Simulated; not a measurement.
## CH$_{10}$ClNOSi: molecular dynamics (part 4 of 4)

CH$_{10}$ClNOSi; UKS PBE0/STO-3G. It belongs to a series of runs on one base structure; here: dynamics from the start.

Geometry of the input (Å):
```
Si -0.6538  -1.2830  0.5689
Cl 1.3706  -0.4917  1.7825
H  -0.5161  -2.6225  0.0021
H  -1.0861  -1.5611  1.9608
C  -1.8970  0.0295  -0.0031
H  0.9313  0.4602  -0.9242
O  0.4616  -0.7166  -1.0770
H  1.6563  0.8805  0.7257
N  1.5440  1.5416  -0.4249
H  -2.0515  -0.0259  -1.0740
H  -2.8526  -0.1226  0.4861
H  -1.5614  1.0352  0.2296
H  1.2332  -1.2682  -1.2012
H  2.4523  1.7911  -0.7796
H  0.9689  2.3537  -0.2719
```

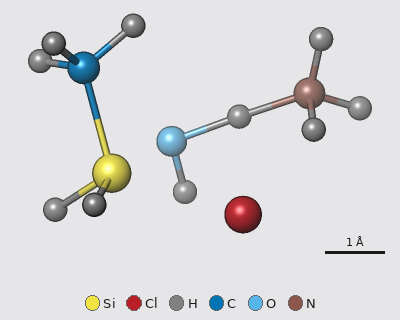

The geometry at step 125 of the log (ball-and-stick view, seen at a tilt).

### Trajectory as extended XYZ, continued
```
15
Properties=species:S:1:pos:R:3:forces:R:3 step=100 time_fs=50.0 energy=-24836.46596 temperature=474.8
Si   -0.5998   -1.2710    0.6330    1.0405   0.7639  -2.6013
Cl    1.2802   -0.4976    1.6629    0.2492   0.4904   0.4503
H    -0.4345   -2.5751    0.0355   -0.2643  -0.2579  -0.0742
H    -1.0267   -1.6315    1.9442   -0.4670  -0.0006   0.6322
C    -1.9987   -0.0970   -0.0072    0.5117  -2.5224  -0.1412
H     1.0550    0.5067   -0.8261   -0.8866  -1.8953  -0.1657
O     0.4587   -0.6180   -0.9468    0.8893   1.8644   0.0932
H     1.6801    1.0548    0.7108    0.6107   1.2487  -2.6303
N     1.7194    1.5453   -0.3827    0.5841   0.3119   0.3950
H    -2.4592   -0.3812   -0.9877    0.4340   0.0355   1.0862
H    -2.7303   -0.0618    0.7889   -0.6776   0.2916   0.0016
H    -1.5492    0.8509   -0.1295    0.4011   1.7531  -0.1669
H     1.2217   -1.2457   -1.2536   -0.8349   0.4075   0.8009
H     2.7582    1.6595   -0.8541   -3.3528  -0.1457   1.9731
H     1.1534    2.5063   -0.4620    1.7625  -2.3450   0.3471
15
Properties=species:S:1:pos:R:3:forces:R:3 step=105 time_fs=52.5 energy=-24836.81464 temperature=678.9
Si   -0.6175   -1.2801    0.6305    0.9632  -0.1736  -0.4396
Cl    1.2914   -0.4917    1.6717   -0.0712   0.3266   0.0316
H    -0.5313   -2.6173    0.0153   -0.1037   0.5400   0.0703
H    -0.9999   -1.6836    2.0468   -0.0828   0.5568  -1.4437
C    -2.0113   -0.1073    0.0003    1.4932   0.5979   0.3202
H     1.0439    0.4910   -0.8371   -0.8963  -2.1035  -0.1261
O     0.4708   -0.6145   -0.9690   -3.0623   5.0288   1.9824
H     1.7005    1.1040    0.6683    0.4175   0.8349  -2.0119
N     1.7314    1.5519   -0.3861   -1.3448  -2.6535   1.9012
H    -2.4135   -0.3910   -0.9848   -0.2062  -0.3582   0.5404
H    -2.7794   -0.0278    0.7946    0.0961   0.1709  -0.7938
H    -1.5386    0.8970   -0.1968   -0.7114  -0.8703   0.6086
H     1.1770   -1.1801   -1.2452    3.0749  -2.8325  -0.7722
H     2.6782    1.6778   -0.7644    0.8080   0.0726   0.0081
H     1.2207    2.4380   -0.4555   -0.3742   0.8631   0.1245
15
Properties=species:S:1:pos:R:3:forces:R:3 step=110 time_fs=55.0 energy=-24836.82133 temperature=682.1
Si   -0.6331   -1.2894    0.6269    0.9665  -0.1788   1.2675
Cl    1.3025   -0.4854    1.6805   -0.6493  -0.2270  -0.4008
H    -0.6335   -2.6299   -0.0020    0.2052   0.8174  -0.0439
H    -0.9804   -1.7051    2.0714   -0.1580   0.6000  -1.8609
C    -2.0167   -0.1156    0.0095    1.7836   1.7085   0.7578
H     0.9831    0.3575   -0.8550    0.1402  -0.1794   0.1761
O     0.4749   -0.5957   -0.9855    0.4246  -1.0593  -0.1707
H     1.7443    1.1939    0.5330    0.0003  -1.3083   3.9493
N     1.7372    1.5480   -0.3834   -2.5714  -1.9135  -2.8473
H    -2.3798   -0.4222   -0.9529   -0.7360  -0.7054  -0.5620
H    -2.8254    0.0156    0.7578    0.3684  -0.1267  -0.6449
H    -1.5640    0.9037   -0.2309   -0.6848  -1.2992   0.8108
H     1.2579   -1.2349   -1.2606   -1.3428   1.0360   0.7775
H     2.6540    1.7031   -0.6749    3.7766   0.4092  -1.2733
H     1.2676    2.4180   -0.4411   -1.5233   2.4266   0.0649
15
Properties=species:S:1:pos:R:3:forces:R:3 step=115 time_fs=57.5 energy=-24836.72639 temperature=627.1
Si   -0.6466   -1.2989    0.6257    1.1738   1.0559   0.5502
Cl    1.3125   -0.4795    1.6887   -0.9468  -0.5516  -0.5280
H    -0.7240   -2.5977   -0.0229    0.4255   0.2856  -0.3463
H    -0.9711   -1.6931    1.9941   -0.4373   0.1215  -0.3077
C    -2.0138   -0.1170    0.0217    0.4768  -0.9965  -0.5905
H     0.9460    0.2430   -0.8575    2.7862   5.0067   1.0356
O     0.4781   -0.5814   -1.0021   -1.3411  -7.1552  -1.0322
H     1.7906    1.2251    0.5875   -0.2489  -0.2897   1.5794
N     1.7343    1.5372   -0.3910    1.7202   2.0664  -2.4611
H    -2.3840   -0.4906   -0.9431   -0.1883  -0.1461   0.2887
H    -2.8539    0.0518    0.6873   -0.1690  -0.3425   0.3981
H    -1.6236    0.8475   -0.2218    0.6210   1.1121  -0.0271
H     1.2823   -1.2485   -1.2396   -2.2102   1.7657   0.8051
H     2.7978    1.7453   -0.6446   -2.5862  -0.3575   0.3616
H     1.2447    2.5100   -0.4209    0.9242  -1.5747   0.2745
15
Properties=species:S:1:pos:R:3:forces:R:3 step=120 time_fs=60.0 energy=-24836.53372 temperature=513.6
Si   -0.6575   -1.3060    0.6251    1.9174   2.5708  -2.1526
Cl    1.3209   -0.4744    1.6960   -0.8654  -0.4504  -0.3544
H    -0.7902   -2.5495   -0.0639    0.4072  -0.4338  -0.4979
H    -0.9885   -1.6755    1.9045   -0.7287  -0.6048   2.1240
C    -2.0085   -0.1225    0.0312   -0.6507  -1.5497  -1.1778
H     1.0313    0.3503   -0.8130   -0.5591  -0.3606  -0.2138
O     0.4770   -0.5874   -1.0212   -3.0925   2.3760   1.8821
H     1.8200    1.2309    0.7362   -0.7729   0.4519  -3.4801
N     1.7376    1.5340   -0.4080    2.4440   1.5710   3.5084
H    -2.3997   -0.5671   -0.9190    0.3588   0.5450   0.6917
H    -2.8888    0.0678    0.6370   -0.0395  -0.4961   0.8046
H    -1.6518    0.8466   -0.2126    0.8414   1.2759  -0.4789
H     1.2057   -1.1838   -1.1778    2.6621  -2.4952  -0.4747
H     2.8204    1.7690   -0.6035   -2.7343  -0.5786  -0.0282
H     1.2628    2.5284   -0.3881    0.8122  -1.8215  -0.1523
15
Properties=species:S:1:pos:R:3:forces:R:3 step=125 time_fs=62.5 energy=-24836.47450 temperature=475.9
Si   -0.6644   -1.3080    0.6207    1.9413   2.0640  -1.7447
Cl    1.3279   -0.4700    1.7026   -0.8343  -0.2298  -0.3817
H    -0.8322   -2.5229   -0.1318    0.3645  -0.3524  -0.1004
H    -1.0450   -1.6888    1.9222   -0.2147  -0.3999   1.0818
C    -2.0060   -0.1340    0.0355   -0.5489   1.6743  -0.3707
H     1.1004    0.4626   -0.7770   -1.6040  -2.3284  -1.0110
O     0.4660   -0.5887   -1.0343    0.1418   1.9503   2.1669
H     1.8064    1.2573    0.7040   -0.6567  -0.3592  -2.5587
N     1.7498    1.5365   -0.4115   -1.0479  -1.5439   4.6378
H    -2.3983   -0.6155   -0.8622    0.1093   0.4007  -0.5296
H    -2.9220    0.0549    0.6310    0.8326  -0.4890   0.4761
H    -1.6367    0.9057   -0.2266   -0.2785  -1.5130   0.0470
H     1.2416   -1.2277   -1.1315    0.2621  -0.3938   0.0692
H     2.7092    1.7627   -0.5686    2.8818   0.1071  -1.3345
H     1.3188    2.4561   -0.3633   -1.3482   1.4130  -0.4476
15
Properties=species:S:1:pos:R:3:forces:R:3 step=130 time_fs=65.0 energy=-24836.42550 temperature=448.4
Si   -0.6673   -1.3057    0.6127    1.2681   0.6919   0.4801
Cl    1.3334   -0.4662    1.7086   -1.1948  -0.4731  -0.6249
H    -0.8513   -2.5150   -0.2048    0.4988   0.2038   0.4783
H    -1.1132   -1.7244    1.9990    0.5722   0.1981  -1.2578
C    -2.0061   -0.1385    0.0378   -0.2740   1.6517   0.1143
H     1.0786    0.4439   -0.7977   -1.3517  -2.1617  -0.9392
O     0.4550   -0.5828   -1.0393    3.1945  -0.8865   1.7661
H     1.7573    1.2593    0.5496    0.1043  -1.7908   4.1502
N     1.7590    1.5344   -0.3981   -0.6420   0.5484  -2.4514
H    -2.3905   -0.6403   -0.8339   -0.1893   0.2044  -1.0923
H    -2.9104    0.0141    0.6550    0.7772  -0.2015   0.4023
H    -1.6331    0.8903   -0.2404   -0.4420  -1.3239   0.1059
H     1.3003   -1.2999   -1.0860   -2.7259   2.3935   0.1612
H     2.7314    1.7576   -0.6044    1.4360  -0.1611  -0.7649
H     1.3073    2.4495   -0.3647   -1.0314   1.1069  -0.5278
15
Properties=species:S:1:pos:R:3:forces:R:3 step=135 time_fs=67.5 energy=-24836.76563 temperature=645.8
Si   -0.6674   -1.3018    0.6056    0.7277   0.2944   1.2122
Cl    1.3368   -0.4631    1.7136   -1.4902  -0.7755  -0.7174
H    -0.8406   -2.4971   -0.2512    0.6434   0.3423   0.6655
H    -1.1496   -1.7502    2.0098    0.8643   0.3838  -1.8072
C    -2.0078   -0.1365    0.0400   -0.5885  -1.9884  -0.6196
H     0.9839    0.3111   -0.8690    0.6331   1.3428   0.2191
O     0.4541   -0.5797   -1.0377   -0.6908  -1.8667   1.1166
H     1.7117    1.1704    0.5834    0.5909  -0.2207   1.0689
N     1.7655    1.5341   -0.3918    0.8969   2.0088  -2.1887
H    -2.3912   -0.6491   -0.8607   -0.0021   0.6097   0.1469
H    -2.8566   -0.0383    0.7045   -0.0738   0.1652   0.5462
H    -1.6502    0.8112   -0.2513    0.4403   1.6720  -0.4184
H     1.2209   -1.2508   -1.0332   -0.1556   0.2993  -0.2400
H     2.8315    1.7440   -0.6795   -2.9745  -0.5348   1.0857
H     1.2434    2.4968   -0.3941    1.1789  -1.7324  -0.0697
15
Properties=species:S:1:pos:R:3:forces:R:3 step=140 time_fs=70.0 energy=-24836.38742 temperature=427.7
Si   -0.6659   -1.2970    0.6006    1.1002   1.0170  -0.0252
Cl    1.3378   -0.4613    1.7174   -1.5264  -0.8938  -0.5574
H    -0.7926   -2.4621   -0.2602    0.5518  -0.1861   0.3707
H    -1.1373   -1.7555    1.9217    0.5312   0.0582  -0.4312
C    -2.0122   -0.1424    0.0394   -0.1190  -1.3348  -0.8188
H     0.9302    0.2668   -0.9292    2.2093   4.2456   0.8883
O     0.4492   -0.5831   -1.0319   -5.7123  -1.0830   0.6419
H     1.6997    1.0665    0.6894    0.7298   1.7637  -3.3840
N     1.7748    1.5409   -0.3947   -1.1231  -1.8528   1.9235
H    -2.3942   -0.6251   -0.8834   -0.2173   0.3905   0.5960
H    -2.8031   -0.0815    0.7827   -0.2089   0.3903  -0.0317
H    -1.6480    0.8117   -0.2811    0.1067   1.1023   0.1449
H     1.1508   -1.2021   -0.9919    3.7617  -3.1309  -0.2369
H     2.7841    1.7034   -0.7008   -1.0078   0.1482   0.7088
H     1.2375    2.4607   -0.4290    0.9240  -0.6344   0.2113
15
Properties=species:S:1:pos:R:3:forces:R:3 step=145 time_fs=72.5 energy=-24836.65627 temperature=586.0
Si   -0.6617   -1.2900    0.5954    2.5461   2.0824  -2.6439
Cl    1.3362   -0.4610    1.7202   -1.3059  -0.5036  -0.5896
H    -0.7129   -2.4391   -0.2475    0.2055  -0.8397  -0.0041
H    -1.0963   -1.7597    1.8147   -0.3280  -0.6592   2.0580
C    -2.0170   -0.1540    0.0352    0.6486   1.8051   0.1602
H     0.9849    0.4242   -0.9404   -0.0589  -1.0319   0.6334
O     0.4281   -0.5910   -1.0233    2.0828  -0.6218   1.2258
H     1.7283    1.0554    0.6207    0.2371   1.0365  -1.6309
N     1.7786    1.5397   -0.3902   -3.6210  -4.6141   2.1090
H    -2.4122   -0.5803   -0.8771   -0.7548  -0.3033  -0.1603
H    -2.7600   -0.1022    0.8570    0.0549   0.4465  -0.9517
H    -1.6415    0.8696   -0.3006   -0.7221  -1.3475   1.0764
H     1.2417   -1.2820   -0.9672   -1.5953   1.8178  -0.4003
H     2.6980    1.6707   -0.6895    3.6957   0.5258  -1.0882
H     1.2758    2.3981   -0.4529   -1.0848   2.2072   0.2062
15
Properties=species:S:1:pos:R:3:forces:R:3 step=150 time_fs=75.0 energy=-24836.44091 temperature=459.9
Si   -0.6523   -1.2788    0.5850    2.8556   1.1046  -2.5720
Cl    1.3324   -0.4616    1.7219   -1.1287  -0.2563  -0.6780
H    -0.6206   -2.4617   -0.2322   -0.0992  -0.6141   0.1516
H    -1.0698   -1.7974    1.8139   -0.2864  -0.2733   1.4980
C    -2.0191   -0.1581    0.0315    0.2340   1.3109   0.3780
H     1.0439    0.5418   -0.9150   -1.0035  -2.6196   0.2194
O     0.4125   -0.6009   -1.0103    3.4756   0.5751   1.2907
H     1.7715    1.0917    0.4893   -0.1068  -1.9523   5.5176
N     1.7701    1.5229   -0.3808    0.4591   1.7560  -6.2977
H    -2.4713   -0.5498   -0.8748   -0.5337  -0.3208   0.0449
H    -2.7171   -0.0971    0.8804   -0.3298   0.3273  -0.7440
H    -1.6717    0.8626   -0.2626   -0.2764  -0.7448   0.6463
H     1.2654   -1.2814   -0.9646   -2.3061   2.0489  -0.2965
H     2.7682    1.6618   -0.7216   -1.0301  -0.2451   0.2492
H     1.2699    2.4351   -0.4618    0.0764  -0.0964   0.5923
```

The PBE0/STO-3G dynamics run behind this (15 atoms in its input) took 13 min of wall time on one thread of Arm Neoverse V1. The command was `dft run input.yaml --threads 1 --pin off --max-ram 2048MiB --backend cpu --events-out ev --progress --plain --runs-dir out`. The host was shared, and the program was a development build.
